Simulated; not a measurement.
# Neighbours in CdBr₂, shell by shell

CdBr₂ (space group Fm3̄m, No. 225); a = 7.010 Å. The picture shows the structure after relaxing cell and atoms with PBE.

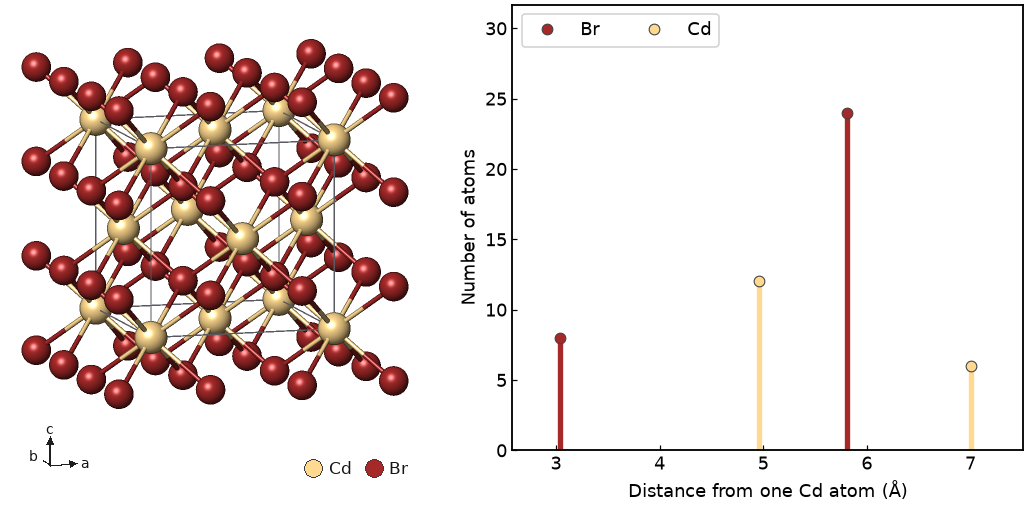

Counting outward from one Cd, the atoms come in shells: 8 Br at 3.04 Å, 12 Cd at 4.96 Å, 24 Br at 5.81 Å and 6 Cd at 7.01 Å. These are the distances at which a pair distribution function of the crystal peaks. The nearest other Cd atoms lie 4.96 Å away, 1.63 times as far as the first shell.

| distance (Å) | element | atoms |
| --- | --- | --- |
| 3.035 | Br | 8 |
| 4.957 | Cd | 12 |
| 5.812 | Br | 24 |
| 7.010 | Cd | 6 |

The structure was constructed for the calculation and doesn't come from an experiment.

Cost of the run (cell relaxation, PBE, CdBr2, 3 atoms, k-mesh 10×10×10, cutoff 420 eV): 8.6 s of wall time on 2 threads of Arm Neoverse V1, shared host.
